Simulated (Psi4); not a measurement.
# MP2/def2-TZVP (density fitting with cc-pvtz-jkfit, density fitting for correlation, sweep point 4) run of C2H4O (SMILES CC=O)

Aim: the vertical singlet–triplet gap of C2H4O at MP2/def2-TZVP (density fitting with cc-pvtz-jkfit, density fitting for correlation, sweep point 4), from 2 runs. 

The results are computed with Psi4 1.11.

2 further runs of the same task are left out: 2 set aside as unsound or not needed.

**1. Starting point**

The species is C2H4O (7 atoms), meant as a singlet with charge 0. SMILES: `CC=O`. Geometry: relaxed at GFN2-xTB.

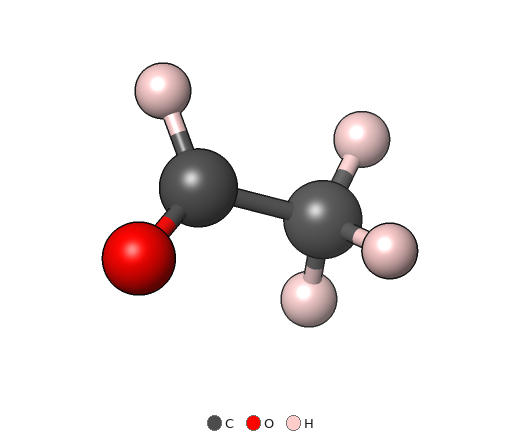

Viewed from a chosen angle; carbon dark grey, oxygen red, hydrogen pink.

**2. A single-point energy at MP2/def2-TZVP (density fitting with cc-pvtz-jkfit, density fitting for correlation, sweep point 4)**

Contents of c2h4o.dat:

```
memory 1600 MB

molecule molecule1 {
  0 1
  C     -0.96001867     0.62001914    -0.43140558
  C      1.27208804    -0.79311805     0.59053941
  O      2.28318600    -2.53563451    -0.44198804
  H     -2.54544219    -0.68009353    -0.61527593
  H     -0.52286832     1.30464802    -2.32200098
  H     -1.49110730     2.18873749     0.77643177
  H      1.96416244    -0.10455855     2.44369934
  units au
  symmetry c1
}

set reference rhf
set puream true
set scf_type df
set num_frozen_docc 3
set df_basis_scf cc-pvtz-jkfit

e_tot, wfn = energy("mp2/def2-TZVP", return_wfn=True)
```

Launch:

```bash
psi4 -i c2h4o.dat -o c2h4o.out -n 1
```

c2h4o.out:

```text
[...]
  Running in c1 symmetry.
[...]
  Nuclear repulsion =   70.053335441006951
[...]
  Multiplicity = 1
[...]
  Nalpha       = 12
  Nbeta        = 12
[...]
    Number of basis functions: 117
[...]
   @DF-RHF iter   1:  -152.86334059794501   -6.79502e-01   4.09483e-03 DIIS/ADIIS
[...]
   @DF-RHF iter  12:  -152.97795068583414   -3.89377e-12   3.39248e-09 DIIS
[...]
    Orbital Energies [Eh]
    ---------------------
    Doubly Occupied:
       1A    -20.556172     2A    -11.332918     3A    -11.238158
       4A     -1.400382     5A     -1.022421     6A     -0.801578
       7A     -0.677145     8A     -0.628719     9A     -0.607320
      10A     -0.564342    11A     -0.505544    12A     -0.424458
[...]
  @DF-RHF Final Energy:  -152.97795068583414
   => Energetics <=
    Nuclear Repulsion Energy =             70.0533354410069506
    One-Electron Energy =                -346.5442546248801818
    Two-Electron Energy =                 123.5129684980391005
    Total Energy =                       -152.9779506858341449
[...]
 Multipole Moments:
 ------------------------------------------------------------------------------------
     Multipole            Electronic (a.u.)      Nuclear  (a.u.)        Total (a.u.)
 ------------------------------------------------------------------------------------
 L = 1.  Multiply by 2.5417464519 to convert [e a0] to [Debye]
 Dipole X            :          2.3037421           -2.9807422           -0.6770001
 Dipole Y            :         -2.1965317            3.1382027            0.9416710
 Dipole Z            :          0.0350836            0.3591991            0.3942827
 Magnitude           :                                                    1.2249622
[...]
```

Wall time 2.9 s (1 thread of Intel Xeon Platinum 8488C (Sapphire Rapids), shared host); peak memory 0.23 GiB.

**3. The triplet, same level**

Contents of calc.dat:

```
memory 1.6 GB

molecule {
  0 3
  C     -0.96001867     0.62001914    -0.43140558
  C      1.27208804    -0.79311805     0.59053941
  O      2.28318600    -2.53563451    -0.44198804
  H     -2.54544219    -0.68009353    -0.61527593
  H     -0.52286832     1.30464802    -2.32200098
  H     -1.49110730     2.18873749     0.77643177
  H      1.96416244    -0.10455855     2.44369934
  units bohr
  symmetry c1
}

set {
  reference       uhf
  puream          true
  scf_type        df
  num_frozen_docc 3
  df_basis_scf    cc-pvtz-jkfit
  maxiter         150
}

e, wfn = energy("mp2/def2-TZVP", return_wfn=True)
```

Launch:

```bash
psi4 -n 1 calc.dat calc.out
```

calc.out:

```text
[...]
  Running in c1 symmetry.
[...]
  Nuclear repulsion =   70.053335441006951
[...]
  Multiplicity = 3
[...]
  Nalpha       = 13
  Nbeta        = 11
[...]
    Number of basis functions: 117
[...]
   @DF-UHF iter   1:  -152.73702676055737   -5.53188e-01   3.35523e-03 DIIS/ADIIS
[...]
   @DF-UHF iter  20:  -152.87060222352065   -1.49214e-11   4.99529e-09 DIIS
[...]
   @S^2 Observed:                2.019735607E+00
[...]
    Orbital Energies [Eh]
    ---------------------
    Alpha Occupied:
       1A    -20.651646     2A    -11.255835     3A    -11.236754
       4A     -1.513284     5A     -1.022421     6A     -0.841615
       7A     -0.754493     8A     -0.701822     9A     -0.680493
      10A     -0.571197    11A     -0.567854    12A     -0.494392
      13A     -0.274189
    Alpha Virtual:
      14A      0.149942    15A      0.181094    16A      0.218959
      17A      0.228749    18A      0.251071    19A      0.288229
      20A      0.330381    21A      0.333672    22A      0.361177
      23A      0.395786    24A      0.429918    25A      0.528960
[...]
  @DF-UHF Final Energy:  -152.87060222352065
   => Energetics <=
    Nuclear Repulsion Energy =             70.0533354410069506
    One-Electron Energy =                -346.2273520846954398
    Two-Electron Energy =                 123.3034144201678544
    Total Energy =                       -152.8706022235206490
  UHF NO Occupations:
  HONO-2 :   11  A 1.9971310
  HONO-1 :   12  A 1.0000000
[...]
 Multipole Moments:
 ------------------------------------------------------------------------------------
     Multipole            Electronic (a.u.)      Nuclear  (a.u.)        Total (a.u.)
 ------------------------------------------------------------------------------------
 L = 1.  Multiply by 2.5417464519 to convert [e a0] to [Debye]
 Dipole X            :          2.7041780           -2.9807422           -0.2765642
 Dipole Y            :         -2.7266665            3.1382027            0.4115362
 Dipole Z            :         -0.1613752            0.3591991            0.1978239
 Magnitude           :                                                    0.5338391
[...]
```

Wall time 3.3 s (1 thread of Intel Xeon Platinum 8488C (Sapphire Rapids), shared host); peak memory 0.23 GiB.

**4. Outcome**

Level: MP2/def2-TZVP (density fitting with cc-pvtz-jkfit, density fitting for correlation, sweep point 4), 3 core orbitals frozen.

```
                                                           quantity          value
                                              singlet: total energy  -153.53160 Eh
                       singlet: HOMO energy (Hartree–Fock orbitals)      -11.55 eV
                       singlet: LUMO energy (Hartree–Fock orbitals)        3.43 eV
                     singlet: HOMO–LUMO gap (Hartree–Fock orbitals)       14.98 eV
               singlet: correlation energy (3 core orbitals frozen)     -553.6 mEh
                                              triplet: total energy  -153.37154 Eh
triplet: HOMO energy (Hartree–Fock orbitals) (highest over α and β)       -7.46 eV
 triplet: LUMO energy (Hartree–Fock orbitals) (lowest over α and β)        1.54 eV
               triplet: correlation energy (3 core orbitals frozen)     -500.9 mEh
                         triplet: ⟨S²⟩ of the reference determinant          2.020
                   vertical energy of the triplet above the singlet       4.355 eV
```

What this shows: At this shape the triplet lies 4.36 eV (420 kJ/mol) above the singlet.
